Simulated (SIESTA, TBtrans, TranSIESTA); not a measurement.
**Transport through 7 atomic layers of GaAs(001), As-terminated, between Al(100) leads (relaxed at zero bias, lead layers held)**

Which level of theory is enough for the transmission of 7 atomic layers of GaAs(001), As-terminated, between Al(100) leads (relaxed at zero bias, lead layers held)? The current runs along the third cell vector; the first and last atoms are layers of the leads.

Calculated with SIESTA 5.4.2, TranSIESTA 5.4.2 and TBtrans 5.4.2; PBE, numerical atomic orbitals (DZP), PseudoDojo norm-conserving files converted to PSML; other levels are named step by step, in the first sound run; inputs show where later runs differ.

### Step 1. The starting structure

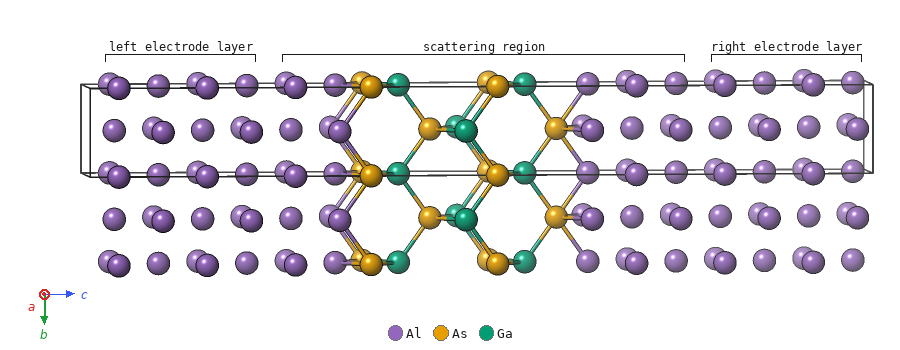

The starting structure, seen from the side, with the c axis across the page (aluminium purple, arsenic orange, gallium teal). 1×2×1 cells are drawn. Some periodic images of atoms are drawn too.

The cell holds 33 atoms: 26 Al, 4 As and 3 Ga. Its edges and angles: a = 4.040 Å, b = 4.040 Å, c = 35.792 Å, α = 90.0°, β = 90.0°, γ = 90.0°. Regions: left electrode layer, 8 atoms (8 Al); scattering region, 17 atoms (10 Al, 4 As and 3 Ga); right electrode layer, 8 atoms (8 Al). The structure's axis is c.

### Step 2. Relaxation with the leads held

The cell was put together by a script, and a conductance hangs on how the channel binds, so the channel relaxes first, in a cell of fixed length. The input lists the atoms that are held; the electrode layers are among them, since they must match the electrode run.

Contents of RELAX.fdf:

```
SystemLabel RELAX
NumberOfAtoms 33
NumberOfSpecies 3
%block ChemicalSpeciesLabel
  1 13 Al
  2 33 As
  3 31 Ga
%endblock ChemicalSpeciesLabel
LatticeConstant 1.0 Ang
%block LatticeVectors
  4.040000 0.000000 0.000000
  0.000000 4.040000 0.000000
  0.000000 0.000000 35.791878
%endblock LatticeVectors
AtomicCoordinatesFormat Ang
%block AtomicCoordinatesAndAtomicSpecies
  0.000000 0.000000 1.010000 1
  2.020000 2.020000 1.010000 1
  2.020000 0.000000 3.030000 1
  0.000000 2.020000 3.030000 1
  0.000000 0.000000 5.050000 1
  2.020000 2.020000 5.050000 1
  2.020000 0.000000 7.070000 1
  0.000000 2.020000 7.070000 1
  0.000000 0.000000 9.090000 1
  2.020000 2.020000 9.090000 1
  2.020000 0.000000 11.110000 1
  0.000000 2.020000 11.110000 1
  0.000000 0.000000 12.548749 2
  2.020000 0.000000 13.994479 3
  2.020000 2.020000 15.440209 2
  0.000000 2.020000 16.885939 3
  0.000000 0.000000 18.331669 2
  2.020000 0.000000 19.777399 3
  2.020000 2.020000 21.223129 2
  2.020000 0.000000 22.661878 1
  0.000000 2.020000 22.661878 1
  0.000000 0.000000 24.681878 1
  2.020000 2.020000 24.681878 1
  2.020000 0.000000 26.701878 1
  0.000000 2.020000 26.701878 1
  0.000000 0.000000 28.721878 1
  2.020000 2.020000 28.721878 1
  2.020000 0.000000 30.741878 1
  0.000000 2.020000 30.741878 1
  0.000000 0.000000 32.761878 1
  2.020000 2.020000 32.761878 1
  2.020000 0.000000 34.781878 1
  0.000000 2.020000 34.781878 1
%endblock AtomicCoordinatesAndAtomicSpecies
XC.Functional GGA
XC.Authors PBE
PAO.BasisSize DZP
PAO.EnergyShift 0.01 Ry
PAO.SplitNorm 0.15
Mesh.Cutoff 250 Ry
ElectronicTemperature 800 K
Spin non-polarized
MaxSCFIterations 70
SCF.MustConverge true
SCF.DM.Tolerance 0.001
SCF.H.Tolerance 0.01 eV
SCF.Mixer.Method Pulay
SCF.Mixer.Weight 0.05
SCF.Mixer.History 10
WriteMullikenPop 1
%block kgrid.MonkhorstPack
  4 0 0 0.0
  0 4 0 0.0
  0 0 1 0.0
%endblock kgrid.MonkhorstPack
Diag.ParallelOverK true
MD.TypeOfRun Broyden
MD.Steps 16
MD.MaxForceTol 0.08 eV/Ang
MD.MaxDispl 0.15 Ang
Geometry.Must.Converge false
WriteForces true
WriteMDXmol true
%block Geometry.Constraints
  atom [1 -- 8]
  atom [26 -- 33]
%endblock Geometry.Constraints
```

Started as:

```console
> OMP_NUM_THREADS=1 mpirun -n 4 siesta RELAX.fdf > relax.out
```

Output:

```text
[set-up: chosen lines alone; mixer, timer, moment and ruler lines and repeats of a warning are left out throughout]
                           *  WELCOME TO SIESTA  *
reinit: Reading from file RELAX.fdf
reinit: System Label: RELAX
Semicore shell(s) with 10 electrons included in the valence for As
Semicore shell(s) with 10 electrons included in the valence for Ga
%block PAO.Basis                 # Define Basis set
# WARNING: This information might be incomplete!
Al                    2                    # Species label, number of l-shells
 n=3   0   2                         # n, l, Nzeta
   6.130      4.449
   1.000      1.000
 n=3   1   2 P   1                   # n, l, Nzeta, Polarization, NzetaPol
   7.969      5.883
   1.000      1.000
As                    4                    # Species label, number of l-shells
 n=4   0   2                         # n, l, Nzeta
   4.878      3.442
   1.000      1.000
 n=4   1   2                         # n, l, Nzeta
   6.330      4.543
   1.000      1.000
 n=3   2   1                         # n, l, Nzeta
   2.547
   1.000
 n=4   2   1                         # n, l, Nzeta
   6.330
   1.000
Ga                    4                    # Species label, number of l-shells
 n=4   0   2                         # n, l, Nzeta
   5.761      4.135
   1.000      1.000
 n=4   1   2                         # n, l, Nzeta
   7.969      5.866
   1.000      1.000
 n=3   2   1                         # n, l, Nzeta
   3.094
   1.000
 n=4   2   1                         # n, l, Nzeta
   7.969
   1.000
%endblock PAO.Basis
siesta: System type = bulk
initatomlists: Number of atoms, orbitals, and projectors:     33   464   594
redata: Spin configuration                          = none
redata: Mesh Cutoff                                 =   250.0000 Ry
redata: Max. number of SCF Iter                     =       70
Total number of electrons:   177.000000
siesta: k-grid: Number of k-points = 11
  [ 1 -- 8 ]
  [ 26 -- 33 ]
                        Begin Broyden opt. move =      0
Attempting to read DM from file... Failed...
InitMesh: MESH = 40 x 40 x 360 = 576000
InitMesh: Mesh cutoff (required, used) =   250.000   270.931 Ry
[...]
iscf     Eharris(eV)        E_KS(eV)     FreeEng(eV)     dDmax    Ef(eV) dHmax(eV)
   scf:    1   -19097.653817   -19337.592229   -19337.757961  1.654880 -4.487293 60.067305
   scf:    2   -14658.638053   -18030.118741   -18030.354267  0.987755 -3.974499244.253945
   scf:    3   -19187.918575   -19407.166865   -19407.342903  0.882457 -4.307760 20.879398
   scf:    4   -19419.235017   -19415.706157   -19415.887440  0.040903 -4.272948  8.217117
   scf:    5   -19414.776760   -19416.288635   -19416.470954  0.049082 -4.232998  4.567709
   scf:    6   -19416.705206   -19416.686612   -19416.869810  0.027766 -4.252558  2.553855
   scf:    7   -19416.710320   -19416.705110   -19416.888438  0.003914 -4.254722  2.650539
   scf:    8   -19416.755342   -19416.795448   -19416.979361  0.034745 -4.262666  1.922391
   scf:    9   -19416.571199   -19416.842810   -19417.027161  0.065851 -4.305993  2.617036
   scf:   10   -19416.951946   -19416.915364   -19417.099048  0.007533 -4.301414  1.270465
   scf:   11   -19416.878620   -19416.930166   -19417.113159  0.013108 -4.302453  0.901399
   scf:   12   -19416.870653   -19416.928639   -19417.112430  0.012402 -4.312152  0.871569
[... 158 or more further cycles, with the geometry moves between them ...]
   scf:    4   -19420.159640   -19402.285416   -19402.441633  0.055901 -4.378209 28.983120
   scf:    5   -19419.180671   -19411.967785   -19412.125333  0.025954 -4.370050 18.128982
   scf:    6   -19419.199121   -19418.229755   -19418.390553  0.037453 -4.362134  1.604868
   scf:    7   -19418.291539   -19418.269614   -19418.430332  0.002275 -4.364297  0.803822
   scf:    8   -19418.279551   -19418.281173   -19418.442161  0.001790 -4.364494  0.238079
   scf:    9   -19418.255213   -19418.273723   -19418.434374  0.001985 -4.365355  0.656526
   scf:   10   -19418.284949   -19418.280891   -19418.441737  0.001073 -4.364960  0.263481
   scf:   11   -19418.255625   -19418.270841   -19418.431522  0.001476 -4.364890  0.766171
   scf:   12   -19418.278609   -19418.282168   -19418.443210  0.002834 -4.364127  0.104355
   scf:   13   -19418.282331   -19418.282405   -19418.443419  0.000505 -4.364061  0.023708
   scf:   14   -19418.282431   -19418.282427   -19418.443437  0.000431 -4.364034  0.015237
   scf:   15   -19418.282445   -19418.282436   -19418.443441  0.000137 -4.364068  0.007925
SCF Convergence by DM+H criterion
max |DM_out - DM_in|         :     0.0001373226
max |H_out - H_in|      (eV) :     0.0079250508
SCF cycle converged after 15 iterations
[...]
siesta: E_KS(eV) =           -19418.2824
[...]
Max    0.069245    constrained
[...]
outcoor: Relaxed atomic coordinates (Ang):
[...]
siesta: Final energy (eV):
siesta:  Band Struct. =   -3185.788866
siesta:       Kinetic =   14041.476242
siesta:       Hartree =   46753.788939
siesta:         Edftu =       0.000000
siesta:       Eso     =       0.000000
siesta:    Ext. field =       0.000000
siesta:         Exch. =   -4734.680016
siesta:         Corr. =    -334.777406
siesta:     Bulk bias =       0.000000
siesta:   Exch.-corr. =   -5069.457421
siesta:  Ion-electron = -107110.099995
siesta:       Ion-ion =   31966.009800
siesta:       Ekinion =       0.000000
siesta: D3 dispersion =       0.000000
siesta:         Total =  -19418.282436
siesta:         Fermi =      -4.364068
[...]
WARNING: BASIS_ENTHALPY and BASIS_HARRIS_ENTHALPY files are deprecated. They will be removed in future releases.
[...]
Job completed
Job completed
```

Elapsed: 15 min, on 4 MPI ranks of Arm Neoverse V2, shared host; peak memory 1.8 GiB.

Relaxation path:

```csv
step,energy less that of the first step (eV)
1,0.0000
2,-0.4108
3,-1.0090
4,-1.1045
5,-1.2214
6,-1.2492
7,-1.3013
8,-1.3115
9,-1.3227
10,-1.3301
```

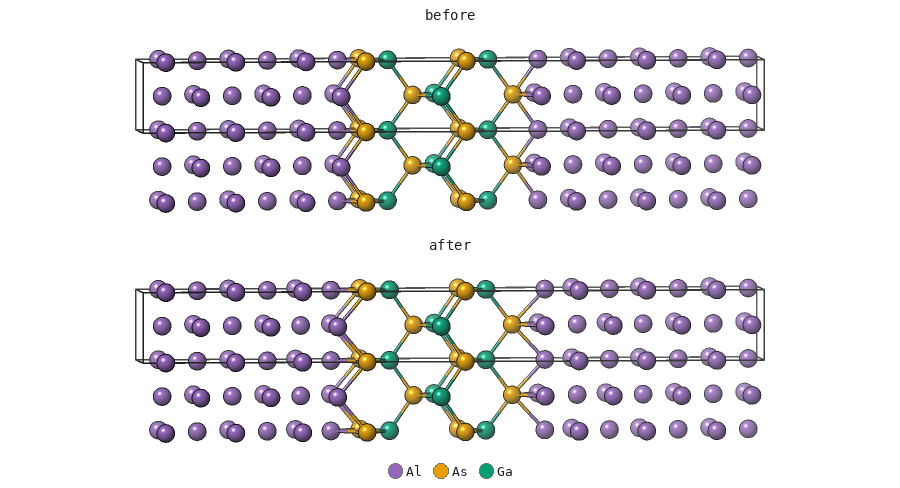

Before and after, at one scale.

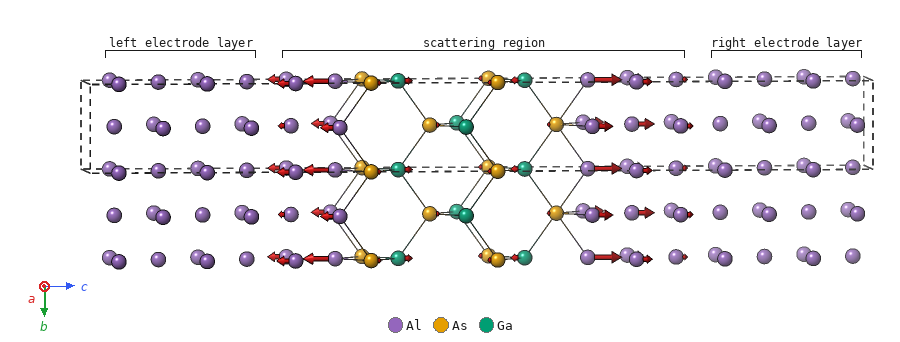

Displacements in the relaxation, exaggerated; the longest in the cell stands for 0.40 Å. 1×2×1 cells are drawn. Some periodic images of atoms are drawn too.

The atoms that moved most (Å):

```csv
atom,dx,dy,dz,length
Al20,0.000,0.000,0.398,0.398
Al11,0.000,0.000,-0.373,0.373
Al23,0.000,0.000,0.237,0.237
Al21,0.000,0.000,0.210,0.210
Al12,0.000,0.000,-0.191,0.191
Al9,0.000,0.000,-0.185,0.185
Al22,0.000,0.000,0.142,0.142
Ga14,0.000,0.000,0.119,0.119
```

Final coordinates:

```xyz
33
Lattice="4.0400 0.0000 0.0000 0.0000 4.0400 0.0000 0.0000 0.0000 35.7919" Properties=species:S:1:pos:R:3 pbc="T T T"
Al    0.0000    0.0000    1.0100
Al    2.0200    2.0200    1.0100
Al    2.0200    0.0000    3.0300
Al    0.0000    2.0200    3.0300
Al    0.0000    0.0000    5.0500
Al    2.0200    2.0200    5.0500
Al    2.0200    0.0000    7.0700
Al    0.0000    2.0200    7.0700
Al    0.0000    0.0000    8.9049
Al    2.0200    2.0200    8.9926
Al    2.0200    0.0000   10.7368
Al    0.0000    2.0200   10.9188
As    0.0000    0.0000   12.6092
Ga    2.0200    0.0000   14.1132
As    2.0200    2.0200   15.4996
Ga    0.0000    2.0200   16.8859
As    0.0000    0.0000   18.2721
Ga    2.0200    0.0000   19.6635
As    2.0200    2.0200   21.1757
Al    2.0200    0.0000   23.0601
Al    0.0000    2.0200   22.8718
Al    0.0000    0.0000   24.8234
Al    2.0200    2.0200   24.9192
Al    2.0200    0.0000   26.7821
Al    0.0000    2.0200   26.7946
Al    0.0000    0.0000   28.7219
Al    2.0200    2.0200   28.7219
Al    2.0200    0.0000   30.7419
Al    0.0000    2.0200   30.7419
Al    0.0000    0.0000   32.7619
Al    2.0200    2.0200   32.7619
Al    2.0200    0.0000   34.7819
Al    0.0000    2.0200   34.7819
```

This step gave:

* free energy: -19418.4434 eV
* Fermi energy: -4.364 eV
* orbitals: 464
* largest force component on a free atom: 0.06925 eV/Å
* geometry steps: 11

The path lists 10 of the run's 11 geometries; the energy of the last one is missing from the table. From the first geometry to the last the energy changes by -1.34 eV.

### Step 3. The electrode

This step: PBE, numerical atomic orbitals (DZP), PseudoDojo norm-conserving files converted to PSML; periodic bulk run (SIESTA 5.4.2).

System of this step: principal layer of the lead. The structure is cubic, space group Fm-3m (No. 225). The conventional cell has a = 4.040 Å, b = 4.040 Å, c = 4.040 Å, α = 90.00°, β = 90.00°, γ = 90.00°. Nearest to Al lie 12 Al at 2.86 Å.

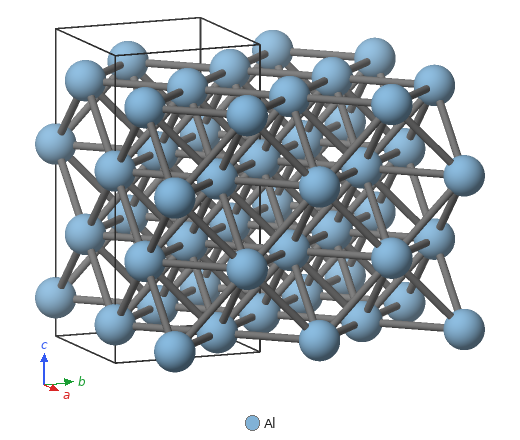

The cell of this step (aluminium light blue). 2×2×1 cells are drawn. Some periodic images of atoms are drawn too.

The half-infinite leads enter through self-energies, which come from the Hamiltonian of one bulk principal layer. This run also gives the lead's Fermi level, to which the junction is matched.

Contents of ELEC.fdf:

```
SystemLabel ELEC
NumberOfAtoms 8
NumberOfSpecies 3
%block ChemicalSpeciesLabel
  1 13 Al
  2 33 As
  3 31 Ga
%endblock ChemicalSpeciesLabel
LatticeConstant 1.0 Ang
%block LatticeVectors
  4.040000 0.000000 0.000000
  0.000000 4.040000 0.000000
  0.000000 0.000000 8.080000
%endblock LatticeVectors
AtomicCoordinatesFormat Ang
%block AtomicCoordinatesAndAtomicSpecies
  0.000000 0.000000 1.010000 1
  2.020000 2.020000 1.010000 1
  2.020000 0.000000 3.030000 1
  0.000000 2.020000 3.030000 1
  0.000000 0.000000 5.050000 1
  2.020000 2.020000 5.050000 1
  2.020000 0.000000 7.070000 1
  0.000000 2.020000 7.070000 1
%endblock AtomicCoordinatesAndAtomicSpecies
XC.Functional GGA
XC.Authors PBE
PAO.BasisSize DZP
PAO.EnergyShift 0.01 Ry
PAO.SplitNorm 0.15
Mesh.Cutoff 250 Ry
ElectronicTemperature 300 K
Spin non-polarized
MaxSCFIterations 200
SCF.MustConverge true
SCF.DM.Tolerance 0.0001
SCF.H.Tolerance 0.001 eV
SCF.Mixer.Method Pulay
SCF.Mixer.Weight 0.05
SCF.Mixer.History 10
WriteMullikenPop 1
%block kgrid.MonkhorstPack
  6 0 0 0.0
  0 6 0 0.0
  0 0 12 0.0
%endblock kgrid.MonkhorstPack
Diag.ParallelOverK true
TS.HS.Save true
TS.DE.Save true
```

Started as:

```console
> OMP_NUM_THREADS=1 mpirun -n 4 siesta ELEC.fdf > dzp.lead.out
```

Output:

```text
[set-up: chosen lines alone; mixer, timer, moment and ruler lines and repeats of a warning are left out throughout]
                           *  WELCOME TO SIESTA  *
reinit: Reading from file ELEC.fdf
reinit: System Label: ELEC
Semicore shell(s) with 10 electrons included in the valence for As
Semicore shell(s) with 10 electrons included in the valence for Ga
%block PAO.Basis                 # Define Basis set
# WARNING: This information might be incomplete!
Al                    2                    # Species label, number of l-shells
 n=3   0   2                         # n, l, Nzeta
   6.130      4.449
   1.000      1.000
 n=3   1   2 P   1                   # n, l, Nzeta, Polarization, NzetaPol
   7.969      5.883
   1.000      1.000
As                    4                    # Species label, number of l-shells
 n=4   0   2                         # n, l, Nzeta
   4.878      3.442
   1.000      1.000
 n=4   1   2                         # n, l, Nzeta
   6.330      4.543
   1.000      1.000
 n=3   2   1                         # n, l, Nzeta
   2.547
   1.000
 n=4   2   1                         # n, l, Nzeta
   6.330
   1.000
Ga                    4                    # Species label, number of l-shells
 n=4   0   2                         # n, l, Nzeta
   5.761      4.135
   1.000      1.000
 n=4   1   2                         # n, l, Nzeta
   7.969      5.866
   1.000      1.000
 n=3   2   1                         # n, l, Nzeta
   3.094
   1.000
 n=4   2   1                         # n, l, Nzeta
   7.969
   1.000
%endblock PAO.Basis
siesta: System type = bulk
initatomlists: Number of atoms, orbitals, and projectors:      8   104   144
redata: Spin configuration                          = none
redata: Mesh Cutoff                                 =   250.0000 Ry
redata: Max. number of SCF Iter                     =      200
Total number of electrons:    24.000000
siesta: k-grid: Number of k-points = 240
Attempting to read DM from file... Failed...
InitMesh: MESH = 40 x 40 x 80 = 128000
InitMesh: Mesh cutoff (required, used) =   250.000   270.931 Ry
[...]
iscf     Eharris(eV)        E_KS(eV)     FreeEng(eV)     dDmax    Ef(eV) dHmax(eV)
   scf:    1     -481.147453     -503.927967     -503.934784  1.649032 -4.636095  0.067310
   scf:    2     -503.929776     -503.928872     -503.935675  0.001825 -4.638046  0.063763
   scf:    3     -503.944680     -503.936961     -503.943513  0.031350 -4.674438  0.000718
   scf:    4     -503.936961     -503.936961     -503.943513  0.000088 -4.674454  0.000393
SCF Convergence by DM+H criterion
max |DM_out - DM_in|         :     0.0000877021
max |H_out - H_in|      (eV) :     0.0003925627
SCF cycle converged after 4 iterations
[...]
siesta: E_KS(eV) =             -503.9370
[...]
Max    0.000000    constrained
[...]
siesta: Final energy (eV):
siesta:  Band Struct. =    -218.886643
siesta:       Kinetic =     184.733382
siesta:       Hartree =       0.758934
siesta:         Edftu =       0.000000
siesta:       Eso     =       0.000000
siesta:    Ext. field =       0.000000
siesta:         Exch. =    -201.165648
siesta:         Corr. =     -34.619771
siesta:     Bulk bias =       0.000000
siesta:   Exch.-corr. =    -235.785420
siesta:  Ion-electron =    -168.999287
siesta:       Ion-ion =    -284.644571
siesta:       Ekinion =       0.000000
siesta: D3 dispersion =       0.000000
siesta:         Total =    -503.936961
siesta:         Fermi =      -4.674454
[...]
WARNING: BASIS_ENTHALPY and BASIS_HARRIS_ENTHALPY files are deprecated. They will be removed in future releases.
[...]
Mulliken Atomic Populations:
Atom #   charge [q] valence [e]  Species
     1     0.000000    3.000000  Al
     2     0.000000    3.000000  Al
     3     0.000000    3.000000  Al
     4    -0.000000    3.000000  Al
     5     0.000000    3.000000  Al
     6    -0.000000    3.000000  Al
     7    -0.000000    3.000000  Al
     8    -0.000000    3.000000  Al
--------------------
 Total     0.000000
[...]
Job completed
Job completed
```

Run time: 13 s. Hardware: 4 MPI ranks; peak memory 0.91 GiB.

Numbers from this step:

| Quantity | Value |
| --- | --- |
| free energy | -503.9435 eV |
| Fermi energy | -4.674 eV |
| orbitals | 104 |
| largest coupling past the next principal layer | 0 eV |

SIESTA lists orbital radii in bohr. The longest on the lead's atoms, 7.97 bohr, is 4.22 Å, so two such orbitals overlap up to 8.43 Å; the nearest atoms of layers two apart are 10.30 Å apart. The projectors of the pseudopotentials let the Hamiltonian reach a little farther than the overlap.

A principal layer may touch only the next one. The stored Hamiltonian has no element past the next layer.

[end of part 1 of 4]

[Logs are printed without paths, hosts, clocks, repeated set-up lines and the standing remarks that a program may print on its own settings, such as how far it seeks lower states.]

[Hosts, paths, dates, database ids (printed as entryN), source tags and the programs' standing remarks are cut or masked in the printed files.]

[The hand estimate by Mott's formula is printed only where it lies within 25 % of the full integral.]
